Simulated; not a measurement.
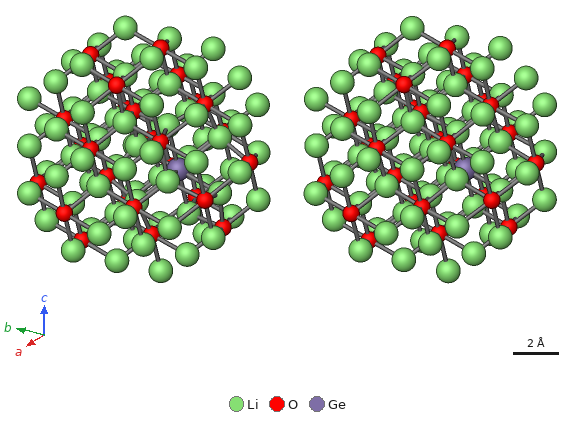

Two geometries of a defect cell of composition Li64O31Ge (cell charge +1), drawn at one scale. One is the start of a relaxation, the other its converged end. The picture is a ball-and-stick view of the atoms within 5.8 Å of the atom that moves most (axes of the cell of the calculation (origin shifted)), seen from a free direction.

Theory: DFT, PBEsol, PAW, plane waves. (plane-wave cutoff 420 eV; k-point mesh 1 × 1 × 1; mesh shifted by (0.25, 0.25, 0.25); collinear spin; atoms relaxed in a fixed cell; force threshold 0.03 eV/Å; at most 80 steps)

> Which of the two is the end point?

The left one is the relaxed one. After 4 geometry steps the energy has fallen by 6.075 eV per cell of the calculation. Largest force component: 3.3 eV/Å at the start, 0.029 eV/Å at the end. The largest move is that of a Li atom, 0.44 Å along [1 1 1]. Largest moves by element: Li 0.44 Å, O 0.09 Å, Ge 0.03 Å. The lattice vectors keep their values. Near-neighbour distances that change, for instance: Li–Li 2.214 → 2.711 Å, Li–Li 2.235 → 2.712 Å, Li–Li 2.259 → 2.710 Å, Ge–Li 1.911 → 2.344 Å. Bond angles that change, for instance: O–Li–Ge 111.9° → 100.2°, O–Li–O 105.4° → 117.1°, O–Li–Ge 110.9° → 100.0°. The run took 4.1 s on 1 × NVIDIA GB200 with 8 threads of Arm Neoverse-V2, peak memory 1.9 GiB.

Limits of the set-up: the cell is charged, on a uniform background, and energies carry no finite-size correction.
